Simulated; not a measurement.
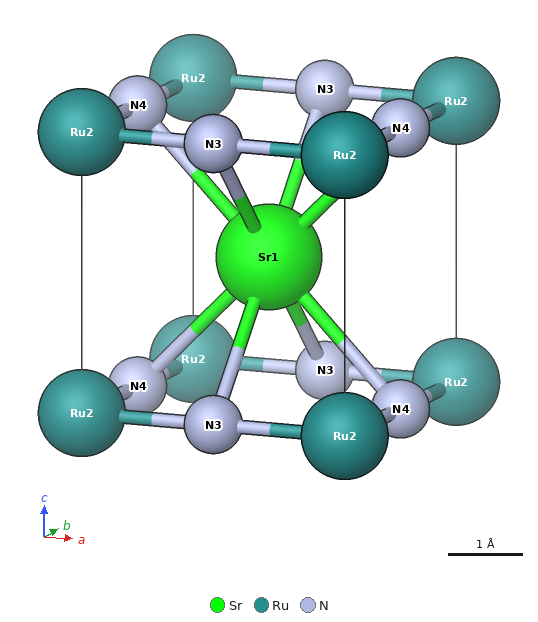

**Figure 1.** The structure (ball-and-stick view of the cell of the calculation, seen slightly off an axis; atoms are numbered from 1 in the order of the input). An atom can appear more than once, as a periodic image.

**SrRuN2: single-point calculation**

System: SrRuN2 (P4/mmm, 4 atoms in the cell).
Method: DFT, PBE, paw_fr, spin-orbit coupling.

The structure was made by a generator, so it may or may not be a known phase. The run did not end well. Figures and captions count atoms from 1; the log counts them from 0 in places.

Input
```yaml
crystal:
  lattice:
    - [3.8767548579, 0.0, 0.0]
    - [0.0, 3.8767548579, 0.0]
    - [0.0, 0.0, 3.8985516494]
  atoms:
    - { symbol: Sr, position: [0.5, 0.5, 0.5] }
    - { symbol: Ru, position: [0.0, 0.0, 0.0] }
    - { symbol: "N", position: [0.5, 0.0, 0.0] }
    - { symbol: "N", position: [0.0, 0.5, 0.0] }
basis:
  ecutwfc: 420
kpoints:
  mp_grid: { grid: [12, 12, 12] }
hamiltonian:
  xc: pbe
  pseudopotentials: { kind: paw_fr }
scf:
  occupations: { method: fermi_dirac, width: 0.15 }
output:
  forces: true
  eigenvalues: true
  stress: true
magnetization:
  noncollinear: true
  spin_orbit: true
```

Command:
```bash
dft run input.yaml --threads 1 --pin off --max-ram 2560MiB --backend cpu --events-out ev --progress --plain --runs-dir out
```

What the program printed
```
Engine: dft, x86_64-unknown-linux-gnu
Pseudopotentials: kind: paw_fr
Pseudopotential: Sr, paw_fr, valence charge 10, recommended cutoff 420 eV (normal), Sr.paw#standard-fr
Pseudopotential: Ru, paw_fr, valence charge 16, recommended cutoff 420 eV (normal), Ru.paw#standard-fr
Pseudopotential: N, paw_fr, valence charge 5, recommended cutoff 420 eV (normal), N.paw#standard-fr
Functional definition: PBE
  parameter kappa = 0.804
  parameter beta = 0.06672455060314922
  exchange = pbe_x(kappa = kappa, mu = beta*pi^2/3)
  correlation = pbe_c(beta = beta)
non-collinear run that drives no moment, with spin-orbit: no starting moment large enough to seed its density (crystal.atoms[].spin), no starting occupations that ask for one, no magnetisation constraint and no magnetic field, so the semilocal B_xc is pinned to zero
Crystal: 4 atoms, lattice volume = 58.592 Å³
Basis set: ecut = 420 eV, 1173 PW (Γ), exchange–correlation on 54×54×54 points (8 copies of the dense FFT grid, shifted against one another)
Bands: 44, of which v1, the nominal top of the filled ones, is band 36 counted from 1 (35 counted from 0)
Symmetry: 16 space group operations + 16 with time reversal
Magnetic group: BNS 123.340 (UNI 1000), of the structure as read, at distance tolerance 3.9e-5 Å
k-points: 196 of 1728
Projection manifold: j_resolved (fully-relativistic pseudo-atomic orbitals)
Non-local potential: Sr, projectors of the file, l = 0: 3, l = 1: 4, l = 2: 4
Non-local potential: Ru, projectors of the file, l = 0: 3, l = 1: 4, l = 2: 4, l = 3: 2
Non-local potential: N, projectors of the file, l = 0: 2, l = 1: 4, l = 2: 2
PAW form: soft (Blöchl's): semilocal exchange-correlation on the pseudo side does not see the compensation charge
PAW one-centre angular grid: Sr, 110 points (default); XC on 64 Gauss nodes
PAW one-centre angular grid: Ru, 590 points (default); XC on 64 Gauss nodes
PAW one-centre angular grid: N, 110 points (default); XC on 64 Gauss nodes
Initial density: superposition of atomic densities (chi_scale 0.1, normalization cell, long waves kept (reshape's long-wave potential 0.00 eV rms))
Initial wavefunctions: pseudopotential atomic-orbital guess
Functional: x = pbe(κ = 0.804, μ = 0.2195149727645171), c = pbe(β = 0.06672455060314922)
SCF iter   1: F=—  HF=-10199.895646 eV  |F-HF|=—  |Δ(HF+E_count)|=         —  Δρ=1.81e-1  dr2=3.15e1  dr2_m=0.00e0 (ungated)  ethr=3.10e-3  |M|=0.00e0 ∫|m|=0.00e0 μB  |m|>n=0.0e0 m-floor=0.0e0 τ_xc=0.0e0  β_m=0.30  ⟨swp⟩=10.2  Hψ=24197  notcnv=0
preconditioner: auto → Kerker (q_TF=auto, 2.516 Å⁻¹)  [metal: Δε(μ)=0.010 eV  Ē_g=11.639 eV  σ=0.150 eV  W_gap=0.02  n_scr=18 (ndim 8)  ℏωp=24.7 eV  f_vac=0.000  D(μ)=1.57/eV (n_scr^D=6)]
spin=Noncollinear: Kerker preconditioning applied to the charge; magnetization (m_x, m_y, m_z) channels mix plain (no charge-response kernel on spin).
SCF iter   2: F=—  HF=-10195.171403 eV  |F-HF|=—  |Δ(HF+E_count)|=    4.72e0  Δρ=6.85e-2  dr2=4.19e0  dr2_m=0.00e0 (ungated)  ethr=3.10e-3  |M|=0.00e0 ∫|m|=0.00e0 μB  |m|>n=0.0e0 m-floor=0.0e0 τ_xc=0.0e0  β_m=0.36  ⟨swp⟩=3.7  Hψ=10873  notcnv=0
SCF iter   3: F=—  HF=-10194.499881 eV  |F-HF|=—  |Δ(HF+E_count)|=   6.72e-1  Δρ=3.64e-2  dr2=7.14e-1  dr2_m=0.00e0 (ungated)  ethr=3.10e-3  |M|=0.00e0 ∫|m|=0.00e0 μB  |m|>n=0.0e0 m-floor=0.0e0 τ_xc=0.0e0  β_m=0.67  ⟨swp⟩=3.5  Hψ=8075  notcnv=0
SCF iter   4: F=—  HF=-10194.411109 eV  |F-HF|=—  |Δ(HF+E_count)|=   8.88e-2  Δρ=2.71e-2  dr2=6.74e-1  dr2_m=0.00e0 (ungated)  ethr=1.98e-3  |M|=0.00e0 ∫|m|=0.00e0 μB  |m|>n=0.0e0 m-floor=0.0e0 τ_xc=0.0e0  β_m=0.69  ⟨swp⟩=4.1  Hψ=8975  notcnv=0  defer=8
SCF iter   5: F=—  HF=-10194.324981 eV  |F-HF|=—  |Δ(HF+E_count)|=   8.61e-2  Δρ=4.93e-3  dr2=1.81e-2  dr2_m=0.00e0 (ungated)  ethr=1.87e-3  |M|=0.00e0 ∫|m|=0.00e0 μB  |m|>n=0.0e0 m-floor=0.0e0 τ_xc=0.0e0  β_m=0.80  ⟨swp⟩=2.9  Hψ=6604  notcnv=0  defer=10
SCF iter   6: F=—  HF=-10194.322642 eV  |F-HF|=—  |Δ(HF+E_count)|=   2.34e-3  Δρ=1.84e-3  dr2=3.00e-3  dr2_m=0.00e0 (ungated)  ethr=5.03e-5  |M|=0.00e0 ∫|m|=0.00e0 μB  |m|>n=0.0e0 m-floor=0.0e0 τ_xc=0.0e0  β_m=0.87  ⟨swp⟩=2.2  Hψ=6999  notcnv=0
SCF iter   7: F=—  HF=-10194.322444 eV  |F-HF|=—  |Δ(HF+E_count)|=   1.97e-4  Δρ=4.38e-4  dr2=1.92e-4  dr2_m=0.00e0 (ungated)  ethr=8.34e-6  |M|=0.00e0 ∫|m|=0.00e0 μB  |m|>n=0.0e0 m-floor=0.0e0 τ_xc=0.0e0  β_m=0.93  ⟨swp⟩=2.4  Hψ=6778  notcnv=0
SCF iter   8: F=—  HF=-10194.322443 eV  |F-HF|=—  |Δ(HF+E_count)|=   1.56e-6  Δρ=1.52e-4  dr2=2.77e-5  dr2_m=0.00e0 (ungated)  ethr=5.34e-7  |M|=0.00e0 ∫|m|=0.00e0 μB  |m|>n=0.0e0 m-floor=0.0e0 τ_xc=0.0e0  β_m=0.97  ⟨swp⟩=2.0  Hψ=6782  notcnv=0
SCF iter   9: F=—  HF=-10194.322445 eV  |F-HF|=—  |Δ(HF+E_count)|=   2.23e-6  Δρ=1.23e-4  dr2=1.26e-5  dr2_m=0.00e0 (ungated)  ethr=7.71e-8  |M|=0.00e0 ∫|m|=0.00e0 μB  |m|>n=0.0e0 m-floor=0.0e0 τ_xc=0.0e0  β_m=0.98  ⟨swp⟩=2.4  Hψ=7055  notcnv=0
SCF iter  10: F=—  HF=-10194.322443 eV  |F-HF|=—  |Δ(HF+E_count)|=   1.48e-6  Δρ=1.90e-5  dr2=3.16e-7  dr2_m=0.00e0 (ungated)  ethr=3.51e-8  |M|=0.00e0 ∫|m|=0.00e0 μB  |m|>n=0.0e0 m-floor=0.0e0 τ_xc=0.0e0  β_m=0.99  ⟨swp⟩=1.4  Hψ=4389  notcnv=0
```

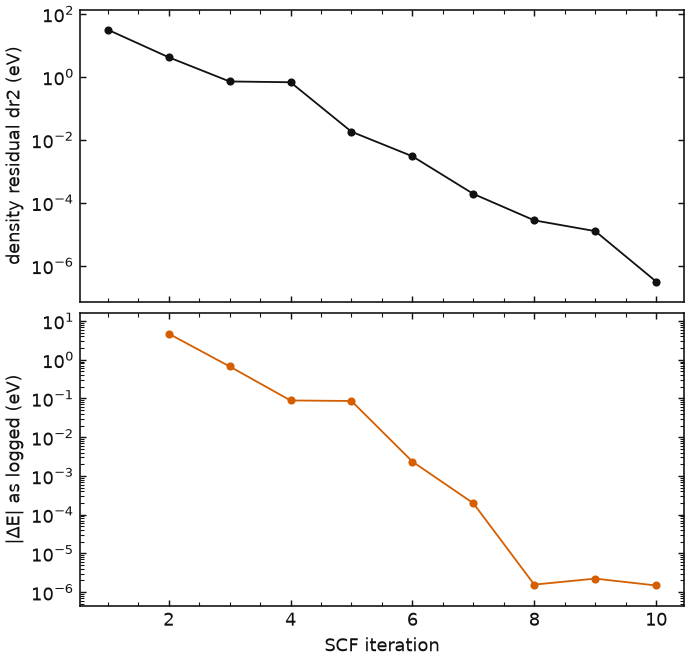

**Figure 2.** Convergence of the self-consistent field: density residual dr2 and size of the energy change against the SCF iteration. The run ended after 10 iterations.

Outcome

| quantity | value |
| --- | --- |
| outcome | stopped at the time limit |
| space group (tolerance 0.01 Å) | P4/mmm (123) |
| hardware | 1 thread of Intel Xeon @ 2.50GHz (Skylake/Cascade Lake), 189 GiB of memory available, shared host |
| wall time | 2.9 min |
| peak memory | 0.91 GiB |

What went wrong

Settings chosen away from the usual ones: hamiltonian.pseudopotentials set to {"kind": "paw_fr"}; magnetization set to {"noncollinear": true, "spin_orbit": true}. The run was cut off by its time limit, so the output is incomplete.
